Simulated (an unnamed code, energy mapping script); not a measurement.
# MnS in the zinc-blende structure: J from the energies of magnetic orders, part 3 of 3

Wanted: the magnetic order of MnS in the zinc-blende structure, its couplings and an estimate of its ordering temperature, by LDA+U (1.32 eV).

LDA with U = 1.32 eV on Mn d, ortho-atomic projectors; plane waves, U on orthogonalised atomic orbitals unless named otherwise, collinear spin, no spin–orbit coupling.

So far. Step 8 (Order 5: parallel, cell C of 6 atoms): The run ends ferromagnetic. For each magnetic atom its energy differs from the parallel run of the first cell by 0.05 meV, an error that one common reference would have brought in. Step 9 (Order 6: uncompensated ++−, cell C of 6 atoms): The run ends ferrimagnetic, 100.76 meV a magnetic atom below the parallel order of its cell.

### Step 10. Order 7: parallel, cell D of 6 atoms

The parallel order again, as the reference for this cell.

This run holds the same structure in another cell (b 4.012 → 5.674 Å, c 9.827 → 6.949 Å, α 90.0 → 114.1°, β 90.0 → 106.8°, γ 120.0 → 90.0°).

input.yaml reads:

```yaml
crystal:
  lattice:
    - [0.0, -2.836777444, -2.836777444]
    - [-5.673554888, 0.0, 0.0]
    - [2.836777444, 5.673554888, -2.836777444]
  atoms:
    - { symbol: Mn, position: [0.666666667, 0.666666667, 0.333333333], spin: 4.5 }
    - { symbol: Mn, position: [0.333333333, 0.333333333, 0.666666667], spin: 4.5 }
    - { symbol: Mn, position: [0.0, 0.0, 0.0], spin: 4.5 }
    - { symbol: S, position: [0.166666667, 0.416666667, 0.333333333] }
    - { symbol: S, position: [0.833333333, 0.083333333, 0.666666667] }
    - { symbol: S, position: [0.5, 0.75, 0.0] }
magnetization:
  spin_polarized: true
kpoints:
  mp_grid: { grid: [7, 7, 7] }
hamiltonian:
  xc: lda
  hubbard:
    sites:
      - { species: Mn, l: d, u_eff: 1.32 }
      - { site: 0, l: d, u_eff: 1.32, starting_ns: [{ spin: up, occupation_matrix: mn1_major }, { spin: down, occupation_matrix: mn1_minor }] }
      - { site: 1, l: d, u_eff: 1.32, starting_ns: [{ spin: up, occupation_matrix: mn1_major }, { spin: down, occupation_matrix: mn1_minor }] }
      - { site: 2, l: d, u_eff: 1.32, starting_ns: [{ spin: up, occupation_matrix: mn1_major }, { spin: down, occupation_matrix: mn1_minor }] }
    projectors: ortho-atomic
    occupation_matrices:
      mn1_major:
        matrix:
          - [0.995, 0.0, 0.0, 0.0, 0.0]
          - [0.0, 0.991, 0.0, 0.0, 0.0]
          - [0.0, 0.0, 0.991, 0.0, 0.0]
          - [0.0, 0.0, 0.0, 0.995, 0.0]
          - [0.0, 0.0, 0.0, 0.0, 0.991]
      mn1_minor:
        matrix:
          - [0.036, 0.0, 0.0, 0.0, 0.0]
          - [0.0, 0.104, 0.0, 0.0, 0.0]
          - [0.0, 0.0, 0.104, 0.0, 0.0]
          - [0.0, 0.0, 0.0, 0.036, 0.0]
          - [0.0, 0.0, 0.0, 0.0, 0.104]
scf:
  occupations: { method: fermi_dirac, width: 0.05 }
output:
  eigenvalues: true
```

On the command line:

```
$ dft run input.yaml --threads 4 --pin off --max-ram 8192MiB --backend cpu --events-out ev --progress --plain --runs-dir out
```

Numbers of over 12 decimals in the logs are rounded to 6 here.

What it wrote:

```text
[...]
Crystal: 6 atoms, lattice volume = 136.971 Å³
Basis set: ecut = 420 eV, 2679 PW (Γ)
Bands: 46, of which v1, the nominal top of the filled ones, is band 32 counted from 1 (31 counted from 0)
Symmetry: 12 space group operations
[...]
k-points: 64 of 343 (time reversal used)
[...]
Starting moments: Σ|m| = 13.5 μB on 3 of 6 sites
[...]
k-point 0 ↑: bands = [... 28 lower, 2.8855, 2.8855, 3.4912, 3.4912, 3.9800, 3.9800, 5.0870, 5.0870, ... 10 higher]
  k-point 1 ↑: bands = [... 28 lower, 2.8596, 2.9439, 3.3041, 3.6743, 4.0166, 4.1361, 4.7371, 5.4612, ... 10 higher]
  k-point 2 ↑: bands = [... 28 lower, 2.9524, 2.9992, 3.2728, 3.9716, 4.1268, 4.4545, 4.5177, 5.6038, ... 10 higher]
  k-point 63 ↓: bands = [... 28 lower, 7.9282, 7.9593, 7.9593, 8.0710, 8.0710, 8.5600, 8.5600, 8.8830, ... 10 higher]
Occupation matrices written to <dir>
[key lines of the parts left out:]
SCF converged after 11 iterations
Magnetization: 14.9941 μB (38.9971 up, 24.0029 down)
Free energy (F): -14131.925799 eV
Fermi energy:    6.760278 eV
```

Wall time 23 s (4 threads of Arm Neoverse V2, shared host); peak memory 0.87 GiB.

The run ends ferromagnetic. For each magnetic atom its energy differs from the parallel run of the first cell by -0.02 meV, an error that one common reference would have brought in.

### Step 11. Uncompensated ++− start in cell D (6 atoms)

This order reverses 6.67 of the 12 neighbours at 4.01 Å, 2.67 of the 6 neighbours at 5.67 Å and 8 of the 24 neighbours at 6.95 Å, counted for an average magnetic atom.

input.yaml: that of step 10 with these lines changed.

```diff
@@ -8,3 +8,3 @@
     - { symbol: Mn, position: [0.333333333, 0.333333333, 0.666666667], spin: 4.5 }
-    - { symbol: Mn, position: [0.0, 0.0, 0.0], spin: 4.5 }
+    - { symbol: Mn, position: [0.0, 0.0, 0.0], spin: -4.5 }
     - { symbol: S, position: [0.166666667, 0.416666667, 0.333333333] }
@@ -23,3 +23,3 @@
       - { site: 1, l: d, u_eff: 1.32, starting_ns: [{ spin: up, occupation_matrix: mn1_major }, { spin: down, occupation_matrix: mn1_minor }] }
-      - { site: 2, l: d, u_eff: 1.32, starting_ns: [{ spin: up, occupation_matrix: mn1_major }, { spin: down, occupation_matrix: mn1_minor }] }
+      - { site: 2, l: d, u_eff: 1.32, starting_ns: [{ spin: up, occupation_matrix: mn1_minor }, { spin: down, occupation_matrix: mn1_major }] }
     projectors: ortho-atomic
```

What it wrote:

```text
[...]
Crystal: 6 atoms, lattice volume = 136.971 Å³
Basis set: ecut = 420 eV, 2679 PW (Γ)
Bands: 46, of which v1, the nominal top of the filled ones, is band 32 counted from 1 (31 counted from 0)
Symmetry: 4 space group operations
[...]
k-points: 64 of 343 (time reversal used)
[...]
Starting moments: Σ|m| = 13.5 μB on 3 of 6 sites
[...]
k-point 0 ↑: bands = [... 28 lower, 4.0099, 4.0280, 4.8384, 5.5764, 5.6606, 6.0167, 7.6437, 8.0047, ... 10 higher]
  k-point 1 ↑: bands = [... 28 lower, 3.9466, 4.0155, 4.9008, 5.4997, 5.5565, 6.0094, 7.8139, 8.0370, ... 10 higher]
  k-point 2 ↑: bands = [... 28 lower, 4.0371, 4.0513, 5.0163, 5.1918, 5.5035, 5.9918, 7.8987, 8.1593, ... 10 higher]
  k-point 63 ↓: bands = [... 28 lower, 4.7913, 7.5547, 7.5560, 7.8139, 7.9069, 7.9504, 8.1213, 8.4118, ... 10 higher]
Occupation matrices written to <dir>
[key lines of the parts left out:]
SCF converged after 12 iterations
Magnetization: 5.0000 μB (34.0000 up, 29.0000 down)
Free energy (F): -14132.414226 eV
Fermi energy:    6.575274 eV
```

The job ended after 23 s (4 threads; peak memory 0.91 GiB).

The run ends ferrimagnetic, 163.05 meV a magnetic atom below the parallel order of its cell.

### Step 12. Mapping onto a Heisenberg model

Each energy difference is a sum of couplings weighted by the pairs that the order reverses. A few near shells are fitted to the differences by least squares. Energies are those extrapolated to zero occupation width, not the free energies F.

The orders side by side; each is measured from the parallel order in the same cell and on the same mesh:

```csv
order,atoms,energy (meV a magnetic atom),moments (μB),moments kept as typed,"opposed neighbours at 4.01, 5.67, 6.95 Å"
parallel in cell A,4,0.00,4.26,yes,"0, 0, 0"
compensated +− in cell A,4,-146.21,4.15,yes,"6, 6, 12"
parallel in cell B,4,0.00,4.26,yes,"0, 0, 0"
compensated +− in cell B,4,-189.02,4.12,yes,"8, 0, 16"
parallel in cell C,6,0.00,4.26,yes,"0, 0, 0"
uncompensated ++− in cell C,6,-100.76,4.14 to 4.20,yes,"4, 4, 12"
parallel in cell D,6,0.00,4.26,yes,"0, 0, 0"
uncompensated ++− in cell D,6,-163.05,4.06 to 4.17,yes,"6.67, 2.67, 8"
```

The Heisenberg fit (each pair counts twice, positive J is ferromagnetic):

```csv
pair,distance (Å),neighbours,J (meV)
Mn–Mn,4.01,12,-12.0
Mn–Mn,5.67,6,-0.502
Mn–Mn,6.95,24,0.0480
```

Adding the shell at 8.02 Å gives -12, -0.37, -0.080 and -0.33 meV and a mean-field temperature of 360 K, an exact solve that tests nothing.

In mean field these couplings order at 365 K, and give a Curie–Weiss temperature of -1125 K.

### Step 13. Monte Carlo

Mean field ignores fluctuations and overstates the ordering temperature, so the model is also sampled. The heat capacity peaks where order sets in.

Classical unit spins with these couplings on 8×8×4 copies of a cell that holds the lowest order (512 spins), heat-bath sweeps, cooled from random directions, 1009 sweeps to settle and 3027 measured at each temperature, averaged over 4 runs.

```csv
T (K),order along the lowest pattern,net moment,heat capacity (k_B a spin)
43.8,0.04,0.01,1.01
75.0,0.05,0.01,1.09
122,0.06,0.01,1.74
153,0.08,0.01,1.01
184,0.08,0.01,0.80
231,0.07,0.02,0.63
262,0.07,0.02,0.56
293,0.06,0.02,0.47
324,0.06,0.02,0.42
371,0.06,0.02,0.35
402,0.06,0.02,0.33
```

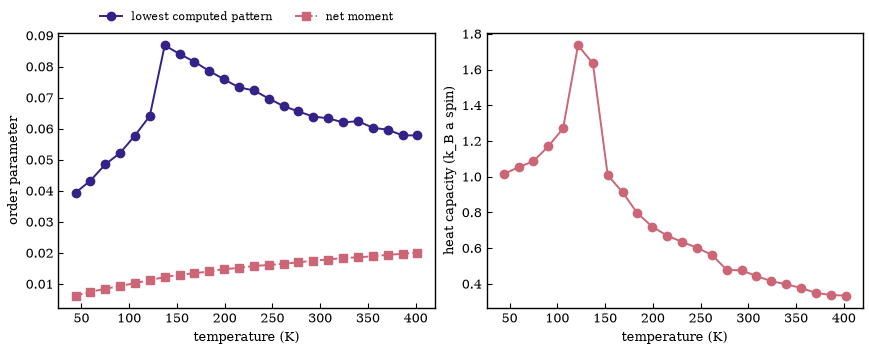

Order parameter and heat capacity against temperature.

The smoothed heat capacity peaks at 125 K. The order column follows one pattern alone; equivalent domains or another pattern share the rest.

### Step 14. What came out

| Quantity | Value |
| --- | --- |
| lowest order tried | compensated +− in cell B |
| largest fitted value, Mn–Mn at 4.01 Å | -12.0 meV |
| ordering temperature, mean field | 365 K |
| heat-capacity peak, Monte Carlo | 125 K |

**Reading.** Of the orders tried, MnS in the zinc-blende structure prefers the order “compensated +− in cell B” under LDA+U (1.32 eV), with 8 of 12 neighbours at 4.01 Å, 0 of 6 neighbours at 5.67 Å and 16 of 24 neighbours at 6.95 Å opposed, and the heat capacity of the fitted model peaks near 125 K (Monte Carlo, classical spins). The model's best pattern is not among the orders that were run. The largest fitted coupling is the Mn–Mn pair at 4.01 Å, antiferromagnetic at -12 meV, across a ligand at about 109°. The orders also reverse pairs at 8.02 Å, which are not fitted, so the fitted values hold their part too. With 4 differences for 3 couplings the fit misses by 2.2 meV at most, a small part of the spread. In the fitted orders moments change by up to 4.6 % against the parallel run of the same cell, so their size stays put. Monte Carlo puts the peak at 0.34 of the mean-field temperature, low enough to point to frustration or weakly coupled layers or chains. In tests on simple cubic and body-centred models such peaks lay 5 to 6 % under the bulk value. On cooling, the order along the one computed pattern stays at or under 0.09: the model settles in an equivalent domain, a degenerate mixture or another order. The Curie–Weiss temperature is 9.0 times the peak temperature in size, a mark of frustration. The parallel order holds 5 μB a magnetic atom, spin 2.5; the common factor (S+1)/S would raise the classical 125 K to 175 K, a correction that often overshoots. The cell was built from a prototype and relaxed; a distortion that needs a larger cell, or another structure that the compound may prefer, is not captured.

[Logs and program files are shortened in this print: banners, set-up blocks, solver, clock and traceback lines can be left out without a mark of their own.]

[Logs are printed without paths, hosts, clocks, repeated set-up lines and the standing remarks that a program may print on its own settings, such as how far it seeks lower states.]

[Hosts, paths, dates, database ids (printed as entryN), source tags and the programs' standing remarks are cut or masked in the printed files.]

[Where a cell is said to come from a database of computed structures, the database is the Materials Project.]
